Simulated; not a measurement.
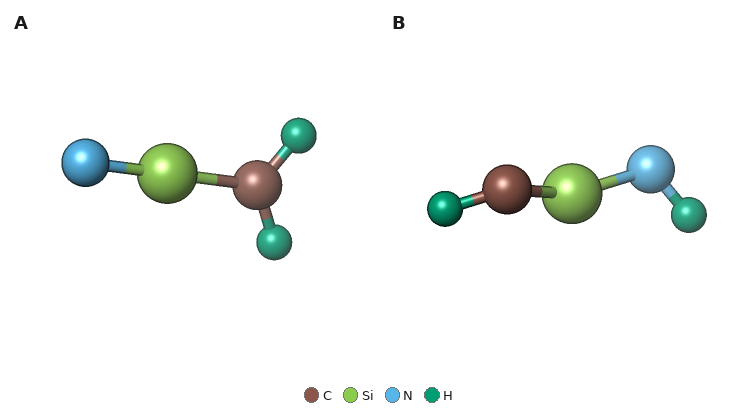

2 stationary structures of one formula. The species has charge −1 and is a spin singlet. Geometries: PBE0-D4/def2-TZVPD. Electronic energies: RHF-CCSD(T) (frozen core)/def2-TZVPPD, without zero-point energy. No frequency run is at hand to confirm each as a minimum.

### Rank them by energy, lowest first.

A is lowest; B lies 4.6 kcal/mol above it.

Give E(B) − E(A) in kcal/mol at these levels too: PBE0-D4/def2-TZVPPD; RHF-CCSD(T) (frozen core)/def2-TZVPPD; PBE0-D4/def2-TZVPD; PBE-D4/def2-TZVPPD; ωB97M-V/def2-TZVPPD; r2SCAN-D4/def2-TZVPPD; B3LYP-D4/def2-TZVPPD.

```csv
level,E(B) − E(A) (kcal/mol)
PBE0-D4/def2-TZVPPD,+4.0
RHF-CCSD(T) (frozen core)/def2-TZVPPD,+4.6
PBE0-D4/def2-TZVPD,+4.3
PBE-D4/def2-TZVPPD,+4.8
ωB97M-V/def2-TZVPPD,+5.0
r2SCAN-D4/def2-TZVPPD,+4.0
B3LYP-D4/def2-TZVPPD,+4.7
```

Time and hardware: 14 timed runs behind this (inputs of 5 atoms) took 1.4 to 23 s of wall time each (median 3.2 s), on 2 threads of Arm Neoverse V1. The hosts were shared, and the program was a development build.
